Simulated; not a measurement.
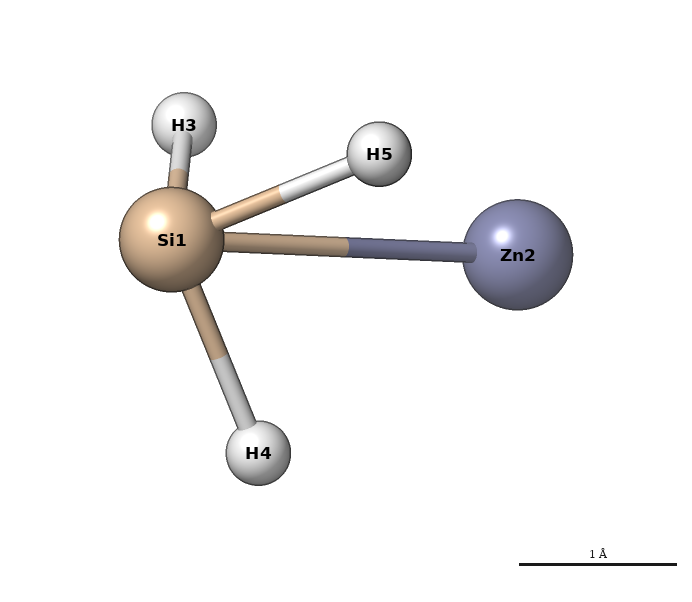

The view is orthographic, and the bar gives the scale. State: neutral, doublet. Computed geometry: PBE-D4/def2-SVP optimisation. No frequency run is at hand to confirm it as a minimum.

Give an XYZ file in the frame of the picture: x to the right, y up, z towards the viewer, origin at the mean of the atomic positions.

```xyz
5
H3SiZn
Si  -0.83   0.04   0.54
Zn   1.37  -0.06  -0.88
H   -0.75   0.77  -0.83
H   -0.28  -1.33   0.05
H    0.49   0.58   1.12
```

Cost: the run behind this (5 atoms in its input) took 9 s of wall time on 2 threads of AMD EPYC 9R45. The host was shared, so the time is rough. The program was a development build.
